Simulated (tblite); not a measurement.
**C2H5FGe (SMILES F[CH]1[CH2][GeH2]1), step by step**

Aim: a structure relaxation (GFN2-xTB), then vibrational wavenumbers, then the charge distribution (GFN2-xTB), then the response to a field (GFN2-xTB) of C2H5FGe. The job is set up through a Python script.

The results are computed with tblite 0.8.0.

12 further runs of the same task are left out: 1 that didn't finish, 11 set aside as unsound or not needed.

### Step 1. The system as given

C2H5FGe has 9 atoms, charge 0, and is taken as a singlet. SMILES: `F[CH]1[CH2][GeH2]1`. Geometry: embedded from SMILES. The run starts from this shape.

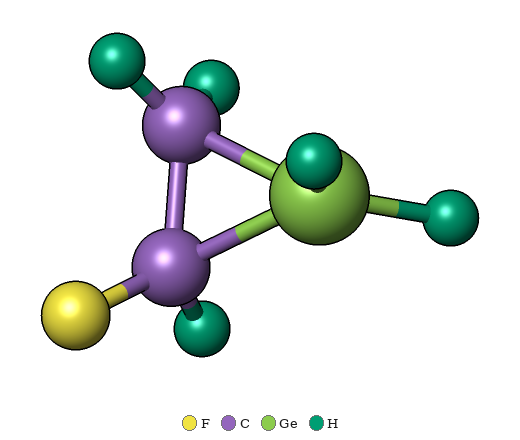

Viewed from a chosen angle; fluorine yellow, carbon purple, germanium green, hydrogen teal.

### Step 2. A structure relaxation at GFN2-xTB (ALPB hexane) (run 1)

script.py reads:

```python
import json
import numpy as np
from tblite.interface import Calculator
from rdkit import Chem
from rdkit.Chem import AllChem
from scipy.optimize import minimize

m = Chem.AddHs(Chem.MolFromSmiles('F[CH]1[CH2][GeH2]1'))
AllChem.EmbedMolecule(m, randomSeed=6025)
AllChem.MMFFOptimizeMolecule(m, maxIters=500)
symbols = [a.GetSymbol() for a in m.GetAtoms()]
numbers = np.array([a.GetAtomicNum() for a in m.GetAtoms()])
positions = m.GetConformer().GetPositions() / 0.5291772

calc = Calculator("GFN2-xTB", numbers, positions, charge=0, uhf=0)
calc.set("verbosity", 0)
calc.set("accuracy", 0.1)
calc.add("alpb-solvation", "hexane")
last, frames, energies, grads = [None], [], [], []

def fun(x):
    calc.update(x.reshape(-1, 3))
    last[0] = calc.singlepoint(last[0])
    return float(last[0].get('energy')), last[0].get('gradient').ravel()

def show(x):
    e, g = fun(x)
    frames.append(x.reshape(-1, 3).tolist())
    energies.append(e)
    grads.append(g.reshape(-1, 3).tolist())
    print(f"{len(energies) - 1:4d} {e:16.9f} {np.abs(g).max():12.3e} {np.linalg.norm(g):12.3e}")

print("step      energy/Eh       max grad     grad norm")
show(positions.ravel())
opt = minimize(fun, positions.ravel(), jac=True, method="BFGS", callback=show, options={"gtol": 0.0001, "maxiter": 500})
print("converged:", opt.success, "-", opt.message)
fun(opt.x)
wfn = last[0]
final = opt.x.reshape(-1, 3)
print("final geometry (angstrom)")
for s, p in zip(symbols, final * 0.529177210903):
    print(f"{s:<2} {p[0]:12.6f} {p[1]:12.6f} {p[2]:12.6f}")
print(f"total energy: {wfn.get('energy') * 627.5095:.8f} kcal/mol")
eps = np.atleast_2d(wfn.get("orbital-energies")) * 27.211386
occ = np.atleast_2d(wfn.get("orbital-occupations"))
filled = occ.sum(axis=0) if eps.shape[0] == 1 else occ[0]
homo = np.nonzero(filled > 0.5)[0].max()
print("  MO   occupation   energy/eV")
for i in range(max(0, homo - 4), min(eps.shape[1], homo + 5)):
    print(f"{i + 1:4d} {filled[i]:10.4f} {eps[0, i]:12.4f}")
mu = wfn.get("dipole") * 2.541746
print(f"dipole: {np.linalg.norm(mu):.4f} D, components " + " ".join(f"{c:.4f}" for c in mu))
q = wfn.get("charges")
print("Charges:", " ".join(f"{s}{i + 1}={c:+.4f}" for i, (s, c) in enumerate(zip(symbols, q))))
out = {k: np.asarray(wfn.get(k)).tolist() for k in ("energy", "gradient", "charges", "dipole", "orbital-energies", "orbital-occupations")}
out.update(symbols=symbols, positions=(positions * 0.529177210903).tolist(), final=final.tolist(), frames=frames, step_energies=energies, grads=grads, success=bool(opt.success))
json.dump(out, open("results.json", "w"))
```

Command:

```sh
$ python script.py
```

What it wrote:

```text
step      energy/Eh       max grad     grad norm
   0    -13.403594075    3.189e-02    7.044e-02
   1    -13.407506146    1.907e-02    4.614e-02
   2    -13.411803770    2.022e-02    4.129e-02
   3    -13.414100201    2.259e-02    3.769e-02
   4    -13.415767135    1.058e-02    1.981e-02
   5    -13.416122318    7.736e-03    1.385e-02
   6    -13.416496605    5.599e-03    1.433e-02
   7    -13.416824565    8.145e-03    1.531e-02
   8    -13.417165662    6.297e-03    1.165e-02
   9    -13.417304817    3.895e-03    6.877e-03
[... 35 lines of this table left out ...]
  45    -13.418022361    2.166e-04    4.704e-04
  46    -13.418022753    2.210e-04    4.636e-04
  47    -13.418023039    1.458e-04    3.126e-04
  48    -13.418023156    5.895e-05    1.713e-04
converged: True - Optimization terminated successfully.
final geometry (angstrom)
F     -1.370530    -1.109641     0.931067
C     -0.626774    -0.645773    -0.144958
C     -0.435203     0.875684    -0.131697
Ge     1.212227    -0.095107     0.167389
H     -1.038355    -1.085568    -1.047700
H     -0.632344     1.374354    -1.071121
H     -0.910197     1.370740     0.705137
H      2.132768    -0.362030    -0.963402
H      1.668407    -0.322657     1.555284
total energy: -8419.93700176 kcal/mol
  MO   occupation   energy/eV
   8     2.0000     -13.0662
   9     2.0000     -12.5798
  10     2.0000     -12.4414
  11     2.0000     -11.4232
  12     2.0000     -10.2088
  13     0.0000      -5.4092
  14     0.0000      -4.0625
  15     0.0000      -2.4419
  16     0.0000      -1.3952
dipole: 2.7452 D, components 1.9633 1.2516 -1.4544
Charges: F1=-0.2869 C2=+0.0751 C3=-0.1053 Ge4=+0.0574 H5=+0.0294 H6=+0.0475 H7=+0.0601 H8=+0.0559 H9=+0.0668
```

Run time: 0.8 s. Hardware: 1 thread of Arm Neoverse V1, shared host; peak memory 0.13 GiB.

The path in brief:

| step | energy from the first frame kept (eV) | largest force (eV/Å) |
| --- | --- | --- |
| 0 | 0.0000 | 1.7452 |
| 2 | -0.2234 | 1.3709 |
| 4 | -0.3312 | 0.6097 |
| 6 | -0.3511 | 0.3917 |
| 8 | -0.3693 | 0.3862 |
| 10 | -0.3748 | 0.1644 |
| 12 | -0.3783 | 0.2255 |
| 14 | -0.3817 | 0.1094 |
| 16 | -0.3830 | 0.0839 |
| 18 | -0.3846 | 0.1160 |
| 20 | -0.3867 | 0.1037 |
| 22 | -0.3877 | 0.0600 |
| 24 | -0.3883 | 0.0775 |
| 26 | -0.3895 | 0.1210 |
| 28 | -0.3911 | 0.0962 |
| 30 | -0.3920 | 0.0573 |
| 32 | -0.3924 | 0.0388 |
| 34 | -0.3925 | 0.0168 |
| 36 | -0.3925 | 0.0180 |
| 38 | -0.3926 | 0.0131 |
| 40 | -0.3926 | 0.0080 |
| 42 | -0.3926 | 0.0097 |
| 44 | -0.3926 | 0.0095 |
| 46 | -0.3926 | 0.0123 |
| 48 | -0.3926 | 0.0042 |

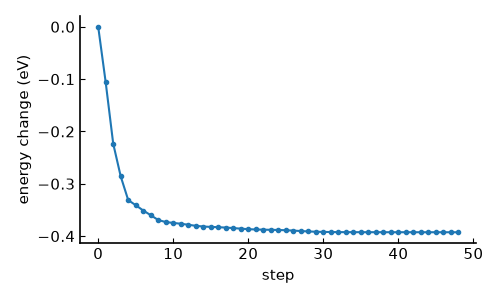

Energy along the run.

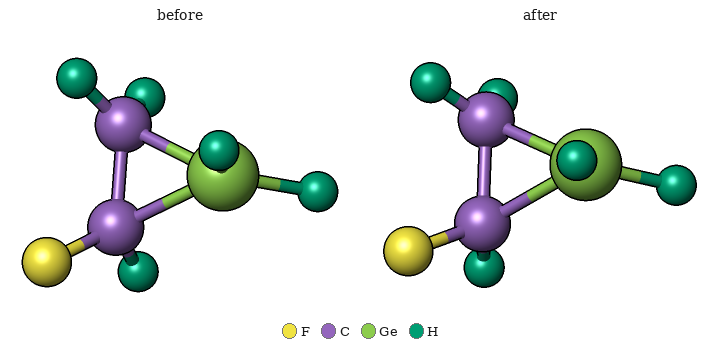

Before and after, at one scale.

After the run. Bond lengths: F1–C2 1.388 Å, C2–C3 1.534 Å, C2–Ge4 1.945 Å, C3–Ge4 1.935 Å, C2–H5 1.085 Å, C3–H6 1.082 Å, C3–H7 1.082 Å, Ge4–H8 1.482 Å, Ge4–H9 1.479 Å. Some angles: F1–C2–C3 113.1°, F1–C2–Ge4 118.5°, C3–C2–Ge4 66.4°, C2–C3–Ge4 67.0°, C2–Ge4–C3 46.6°, F1–C2–H5 107.8°, C3–C2–H5 117.2°, Ge4–C2–H5 127.4°, C2–C3–H6 115.3°, C2–C3–H7 113.9°.

### Step 3. Vibrational wavenumbers at GFN2-xTB (ALPB hexane) (run 2)

molecule.xyz reads:

```xyz
9
start geometry
F     -1.370530    -1.109641     0.931067
C     -0.626774    -0.645773    -0.144958
C     -0.435203     0.875684    -0.131697
Ge     1.212227    -0.095107     0.167389
H     -1.038355    -1.085568    -1.047700
H     -0.632344     1.374354    -1.071121
H     -0.910197     1.370740     0.705137
H      2.132768    -0.362030    -0.963402
H      1.668407    -0.322657     1.555284
```

run.py reads:

```python
import json
import numpy as np
from tblite.interface import Calculator
from tblite.interface import symbols_to_numbers
from ase.data import atomic_masses

symbols = list(map(str, np.loadtxt("molecule.xyz", skiprows=2, usecols=0, dtype=str, ndmin=1)))
numbers = np.array(symbols_to_numbers(symbols))
positions = np.loadtxt("molecule.xyz", skiprows=2, usecols=(1, 2, 3), ndmin=2) / 0.5291772

tb = Calculator("GFN2-xTB", numbers, positions, charge=0, uhf=0)
tb.set("verbosity", 0)
tb.set("accuracy", 0.1)
tb.add("alpb-solvation", "hexane")
res = tb.singlepoint()
h = 0.01  # bohr
n = positions.size
H, D = np.zeros((n, n)), np.zeros((n, 3))
for a in range(n):
    g, d = [], []
    for sign in (1, -1):
        x = positions.ravel().copy()
        x[a] += sign * h
        tb.update(x.reshape(-1, 3))
        y = tb.singlepoint()
        g.append(y.get('gradient').ravel())
        d.append(y.get('dipole'))
    H[a], D[a] = (g[0] - g[1]) / (2 * h), (d[0] - d[1]) / (2 * h)
mass = np.repeat(atomic_masses[numbers], 3)
H = (H + H.T) / 2 / np.sqrt(np.outer(mass, mass))
# project out translations and rotations
com = positions - atomic_masses[numbers] @ positions / atomic_masses[numbers].sum()
T = [np.tile(v, len(numbers)) for v in np.eye(3)] + [np.cross(com, v).ravel() for v in np.eye(3)]
U, sv, _ = np.linalg.svd((np.array(T) * np.sqrt(mass)).T)
Q = U[:, (sv > 1e-3 * sv.max()).sum():]
w, V = np.linalg.eigh(Q.T @ H @ Q)
freq = np.sign(w) * np.sqrt(np.abs(w)) * 5140.487
inten = (((Q @ V).T / np.sqrt(mass)) @ D) ** 2
inten = inten.sum(axis=1) * 974.88
print(f"E = {res.get('energy'):.8f} Eh, max gradient {np.abs(res.get('gradient')).max():.2e} Eh/bohr")
print("mode   frequency/cm^-1   IR/(km/mol)")
for i, (v, s) in enumerate(zip(freq, inten), 1):
    print(f"{i:4d} {v:14.2f} {s:14.3f}")
zpe = freq[freq > 0].sum() / 2 / 219474.63
print(f"imaginary modes: {(freq < -10).sum()}, zero-point energy {zpe:.6f} Eh = {zpe * 627.5095:.4f} kcal/mol")
out = {k: np.asarray(res.get(k)).tolist() for k in ("energy", "gradient", "charges", "dipole", "orbital-energies", "orbital-occupations")}
out.update(symbols=symbols, positions=(positions * 0.529177210903).tolist(), frequencies=freq.tolist(), intensities=inten.tolist(), zpe=zpe)
json.dump(out, open("results.json", "w"))
```

Command:

```sh
$ python run.py
```

What it wrote:

```text
E = -13.41802316 Eh, max gradient 5.90e-05 Eh/bohr
mode   frequency/cm^-1   IR/(km/mol)
   1         175.21          8.301
   2         201.91         32.578
   3         369.28         10.404
   4         419.66         16.944
   5         477.54         42.799
   6         590.54         24.649
   7         647.35         24.173
   8         729.64        126.850
   9         738.91         30.932
  10         878.62         73.664
  11         944.94        100.736
  12        1024.96          5.528
  13        1079.92         39.021
  14        1091.44         15.378
  15        1250.46         16.862
  16        1378.58          6.619
  17        2077.79         89.748
  18        2152.48        385.613
  19        2987.27         44.527
  20        3037.94         14.250
  21        3056.93         21.693
imaginary modes: 0, zero-point energy 0.057664 Eh = 36.1844 kcal/mol
```

Wall time 0.3 s (1 thread of Arm Neoverse V1, shared host).

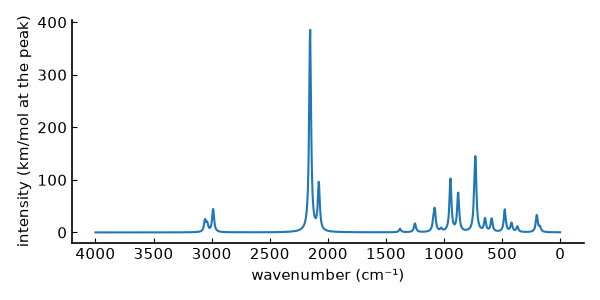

Harmonic infrared spectrum, unscaled, lines broadened by 10 cm⁻¹.

### Step 4. Energy and one-electron properties at GFN2-xTB (ALPB hexane) (run 3)

input.xyz reads:

```xyz
9

F     -1.370530    -1.109641     0.931067
C     -0.626774    -0.645773    -0.144958
C     -0.435203     0.875684    -0.131697
Ge     1.212227    -0.095107     0.167389
H     -1.038355    -1.085568    -1.047700
H     -0.632344     1.374354    -1.071121
H     -0.910197     1.370740     0.705137
H      2.132768    -0.362030    -0.963402
H      1.668407    -0.322657     1.555284
```

run.py reads:

```python
import json
import numpy as np
from tblite.interface import Calculator
from tblite.interface import symbols_to_numbers

symbols = list(map(str, np.loadtxt("input.xyz", skiprows=2, usecols=0, dtype=str, ndmin=1)))
numbers = np.array(symbols_to_numbers(symbols))
positions = np.loadtxt("input.xyz", skiprows=2, usecols=(1, 2, 3), ndmin=2) / 0.5291772

def run(charge, uhf):
    tb = Calculator("GFN2-xTB", numbers, positions, charge=charge, uhf=uhf)
    tb.add("spin-polarization", 1.0)
    tb.add("alpb-solvation", "hexane")
    return tb.singlepoint()

states = [[0, 0], [0, 2], [0, 4]]  # charge, unpaired electrons
runs = [run(q, n) for q, n in states]
e = np.array([x.get('energy') for x in runs])
for (q, n), x in zip(states, e):
    print(f"charge {q:+d}, {n} unpaired: E = {x:.8f} Eh, relative {(x - e[0]) * 627.5095:.4f} kcal/mol")
out = {k: np.asarray(runs[0].get(k)).tolist() for k in ("energy", "gradient", "charges", "dipole", "orbital-energies", "orbital-occupations")}
out.update(symbols=symbols, positions=(positions * 0.529177210903).tolist(), state_energies=e.tolist(), state_charges=[x.get("charges").tolist() for x in runs])
json.dump(out, open("results.json", "w"))
```

Command:

```sh
$ python run.py
```

What it wrote:

```text
------------------------------------------------------------
  cycle        total energy    energy error   density error
------------------------------------------------------------
      1     -13.39390651690  -1.3495279E+01   1.4593469E-01
      2     -13.40507153283  -1.1165016E-02   7.1399155E-02
      3     -13.39340324270   1.1668290E-02   7.8760721E-02
[... 6 lines of this table left out ...]
     10     -13.41802315560  -1.2398599E-08   1.4394674E-05
------------------------------------------------------------

[... 2 lines left out ...]
  cycle        total energy    energy error   density error
[... 10 lines left out ...]
  cycle        total energy    energy error   density error
[... 8 lines left out ...]
 total:                                   0.006 sec
charge +0, 0 unpaired: E = -13.41802316 Eh, relative 0.0000 kcal/mol
charge +0, 2 unpaired: E = -13.24325439 Eh, relative 109.6691 kcal/mol
charge +0, 4 unpaired: E = -12.96885233 Eh, relative 281.8590 kcal/mol
```

Wall time 0.16 s (1 thread of Arm Neoverse V1, shared host).

Atomic charges (e):

| atom | Mulliken |
| --- | --- |
| F1 | -0.287 |
| C2 | +0.075 |
| C3 | -0.105 |
| Ge4 | +0.057 |
| H5 | +0.029 |
| H6 | +0.048 |
| H7 | +0.060 |
| H8 | +0.056 |
| H9 | +0.067 |

### Step 5. The response to a field at GFN2-xTB (ALPB hexane) (run 4)

Changes to input.xyz since step 4:

```diff
@@ -1,3 +1,3 @@
 9
-
+start geometry
 F     -1.370530    -1.109641     0.931067
```

job.py reads:

```python
import json
import numpy as np
from tblite.interface import Calculator
from tblite.library import ffi
from tblite.interface import symbols_to_numbers

symbols = list(map(str, np.loadtxt("input.xyz", skiprows=2, usecols=0, dtype=str, ndmin=1)))
numbers = np.array(symbols_to_numbers(symbols))
positions = np.loadtxt("input.xyz", skiprows=2, usecols=(1, 2, 3), ndmin=2) / 0.529177210903

def dipole(field):
    xtb = Calculator("GFN2-xTB", numbers, positions, charge=0, uhf=0)
    xtb.set("verbosity", 0)
    xtb.set("accuracy", 0.01)
    xtb.add("alpb-solvation", "hexane")
    xtb.add("electric-field", ffi.new("double[3]", list(field)))
    return xtb.singlepoint()

F = 0.0005  # field step, atomic units
result = dipole([0.0, 0.0, 0.0])
alpha = np.array([(dipole(F * v).get('dipole') - dipole(-F * v).get('dipole')) / (2 * F) for v in np.eye(3)])
print(f"E = {result.get('energy'):.8f} Eh")
print("polarizability tensor (bohr^3)")
for row in alpha:
    print("".join(f"{v:12.4f}" for v in row))
w = np.linalg.eigvalsh((alpha + alpha.T) / 2)
print("principal values", np.round(w, 3), " isotropic %.3f" % w.mean())
out = {k: np.asarray(result.get(k)).tolist() for k in ("energy", "gradient", "charges", "dipole", "orbital-energies", "orbital-occupations")}
out.update(symbols=symbols, positions=(positions * 0.529177210903).tolist(), alpha=alpha.tolist())
json.dump(out, open("results.json", "w"))
```

Command:

```sh
$ python job.py
```

What it wrote:

```text
E = -13.41802316 Eh
polarizability tensor (bohr^3)
     58.5859     -1.5500      2.3554
     -1.5500     37.5003     -0.7950
      2.3554     -0.7950     43.8440
principal values [37.325 43.525 59.08 ]  isotropic 46.643
```

It took 0.18 s on 1 thread of Arm Neoverse V1, shared host.

### Step 6. Outcome

```
                                    quantity         value
    run 1, GFN2-xTB: total energy at the end  -13.41802 Eh
              run 1, GFN2-xTB: dipole moment        2.75 D
                run 1, GFN2-xTB: HOMO energy     -10.21 eV
                run 1, GFN2-xTB: LUMO energy      -5.41 eV
              run 1, GFN2-xTB: HOMO–LUMO gap       4.80 eV
   run 2, GFN2-xTB: largest force on an atom    0.004 eV/Å
 run 2, GFN2-xTB: lowest harmonic wavenumber      175 cm⁻¹
run 2, GFN2-xTB: highest harmonic wavenumber     3057 cm⁻¹
          run 2, GFN2-xTB: zero-point energy  151.4 kJ/mol
 run 4, GFN2-xTB: mean static polarisability    46.6 bohr³
```

In words: The optimisation (run 1, GFN2-xTB) took 48 steps and changed the energy by -0.393 eV. Mulliken charges (run 1, GFN2-xTB) run from -0.29 on F1 to +0.08 on C2. All 21 modes (run 2, GFN2-xTB) are real, so the shape is a minimum at this level. Mulliken charges (run 2, GFN2-xTB) run from -0.29 on F1 to +0.08 on C2.
